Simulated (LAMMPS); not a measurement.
# From melt to solid: 77SiO₂–12Na₂O–12MgO (mol %) glass

75 atoms are held at 4000 K as a melt and then, over the shaded 18.5 ps, cooled to 300 K at 200 K/ps at fixed volume, with the pair potential of Pedone and co-workers (2006) in LAMMPS; after 10 ps more at zero pressure the cell has 2.48 g/cm³. Dots are single snapshots, and so few atoms make the temperature jump about.

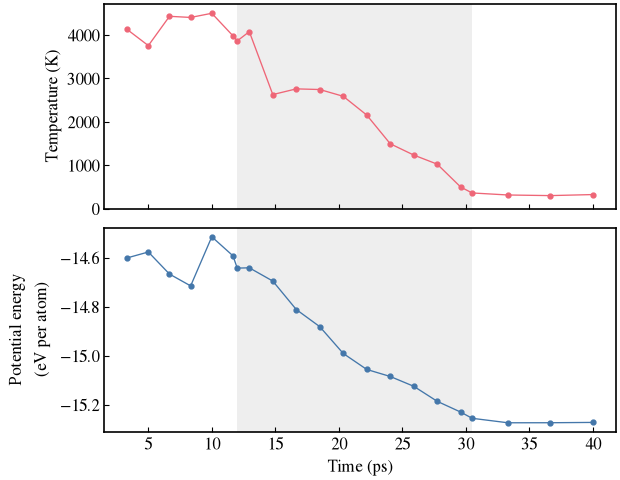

From the melt to the end the potential energy falls by 0.66 eV per atom. Atoms that swing about fixed places lose 3/2 k_B of it for each kelvin, 0.50 eV from the mean 4158 K of the melt to 315 K; the other 0.16 eV goes with the change of structure, and with the wider swings of a melt. 200 K/ps is 2 × 10¹⁴ K/s, far faster than bulk samples can be quenched.

Values given without a source come from calculations.

Cost of the run (LAMMPS, preparing the cell, Na6Mg3Si20O46, 75 atoms): 8.7 s of wall time on 1 thread of Arm Neoverse V1, shared host.
